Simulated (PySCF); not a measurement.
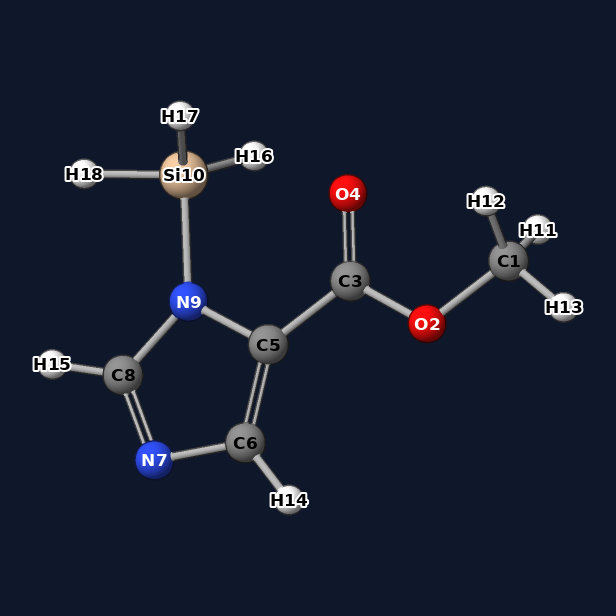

The questions are on isotropic NMR shieldings of the C atoms. The computed structure is the end point of a GFN2-xTB optimisation. No frequency run is at hand to confirm it as a minimum. Properties computed with GIAO PBE0/pcSseg-1 NMR shielding, non-relativistic, gas phase (PySCF 2.14.0).

Question: Which C atom is the most shielded (lowest chemical shift)?

Answer: C1 (132.3 ppm).

Question: Which C atom is the least shielded (highest chemical shift)?

Answer: C3 (13.9 ppm).

Question: How wide is the range of C shifts?

Answer: 118.4 ppm.

Give the isotropic NMR shieldings of the C atoms atom by atom.

```
atom  σ (ppm)
  C1    132.3
  C3     13.9
  C5     56.0
  C6     42.9
  C8     37.0
```

The geometry is semi-empirical. Around Si such bond lengths and angles can be off by a tenth of an ångström or more and by several degrees, and values that hang on the shape move with them.

Cost: the PBE0/pcSseg-1 NMR shielding run behind this (18 atoms in its input) took 44 s on one thread of Arm Neoverse V2, with a peak memory of 0.96 GiB. The host was shared with other jobs.
